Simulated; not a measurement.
# CaCl3: structure types compared, part 4 of 4

2 trial structures of CaCl3 are relaxed, then compared.

DFT PBE, scalar-relativistic, plane waves, PAW.

### Step 10. Changed: ecutwfc 29.4 Ry, mp_grid.shift [0.5, 0.5, 0.5], chi_scale 0.0

input.yaml

```yaml
crystal:
  lattice:
    - [0.0, 3.5815970313, 3.5815970313]
    - [3.5815970313, 0.0, 3.5815970313]
    - [3.5815970313, 3.5815970313, 0.0]
  atoms:
    - { symbol: Ca, position: [0.0, 0.0, 0.0] }
    - { symbol: Cl, position: [0.5, 0.5, 0.5] }
    - { symbol: Cl, position: [0.25, 0.25, 0.25] }
    - { symbol: Cl, position: [0.75, 0.75, 0.75] }
basis:
  ecutwfc: "29.4 Ry"
kpoints:
  mp_grid: { grid: [12, 12, 12], shift: [0.5, 0.5, 0.5] }
hamiltonian:
  xc: pbe
scf:
  occupations: { method: gaussian, width: 0.1 }
  initial_density: { chi_scale: 0.0 }
output:
  forces: true
  eigenvalues: true
  stress: true
```

Command:

```sh
> dft run input.yaml --threads 1 --pin off --max-ram 2560MiB --backend cpu --events-out ev --progress --plain --runs-dir out
```

Log (excerpt; [...] marks lines left out):

```text
Warning: basis.ecutwfc = 400.00737781602356 eV is below the records' recommended 420 eV, and the density's cutoff is lower with it unless basis.ecutrho_ratio is high enough to keep the records' density cutoff: compare with a run at a higher cutoff
Warning: crystal.symmetry: narrowed to the stabiliser of the k-point mesh — unitary ops 48 → 12; excluded 36 operations that carry a point of the 12×12×12 mesh (shift [0.5, 0.5, 0.5]) off the mesh (the run samples exactly the mesh kpoints.mp_grid names, as under crystal.symmetry.detect: [...]
Warning: RAYON_NUM_THREADS=1 ignored (pool sized by the plan → 1); use --threads N
[...]
Pseudopotentials: kind: paw
[...]
Fermi energy:    4.161963 eV
[...]
--- Forces (eV/Å), atoms counted from 1 ---
  atom   1  Ca     0.00000000    -0.00000000    -0.00000000
  atom   2  Cl     0.00000000     0.00000000    -0.00000000
  atom   3  Cl    -0.00003797    -0.00003797    -0.00003797
  atom   4  Cl     0.00003797     0.00003797     0.00003797
[...]
--- Stress (GPa, compression-positive) ---
       -0.019494      -0.000303      -0.000303
       -0.000303      -0.019494      -0.000303
       -0.000303      -0.000303      -0.019494
  P = ⅓ Tr σ = -0.0195 GPa (-0.195 kbar)
--- Band table (eV; the first three rows and the last of 182) ---
  k-point 0: bands = ["-35.9884", "-16.9231", "-16.9228", "-16.9228", "-10.2106", "-8.8882", "-8.3375", "1.6178", "1.6640", "1.6640", "2.0427", "2.0427", "2.1141", "3.8719", "3.8996", "3.8996", "8.6268", "8.6268", "9.3537", "10.3335"]
[...]
```

Run time: 16 s. Hardware: 1 thread of Arm Neoverse V2, shared host; peak memory 0.48 GiB.

```csv
run,ending,energy change,pressure (GPa),gap (eV),force (eV/Å),cycles,time
step 9,converged,0,0.0,0.00,0.00,-,20 s
variant,converged,0.0 meV/atom,0.0,0.00,0.00,8,16 s
```

Changing the cutoff, k-point mesh and start leaves the energy as it was (0.0 meV/atom).

### Step 11. Results

The summary covers parts 1 to 4. Changes of volume or cell count from the first structure of part 1.

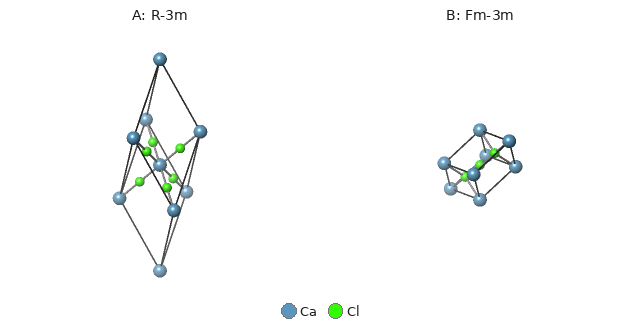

The relaxed structures, one cell each, at one scale.

Formation energies count from the elements, computed with the same settings in runs not shown here.

Rows marked E are candidates relaxed earlier by the same steps.

```
candidate                              start  space group at the end  atoms  volume (Å³/atom)  energy above the lowest (meV/atom)  gap on the mesh (eV)  formation energy (eV/atom)
       E1          A15 type (Pm-3n, No. 223)                   Pm-3n      8             21.79                                 0.0                  0.00                      -1.558
        A          AlF3 type (R-3c, No. 167)                    R-3m      8             38.90                                25.9                  0.00                      -1.532
        B  BiF3 (D0_3) type (Fm-3m, No. 225)                   Fm-3m      4             22.97                               223.5                  0.00                      -1.334
```

What this shows: E1 (Pm-3n) is lowest, 26 meV/atom under A. Other structures, not tried here, may lie lower. Candidate A ended in another space group than at the start: R-3c to R-3m. With -1.56 eV/atom the lowest lies under the elements, which doesn't yet make it stable against other compounds of them. The final runs have no spin polarisation, so no magnetic state was tried and one may lie lower.
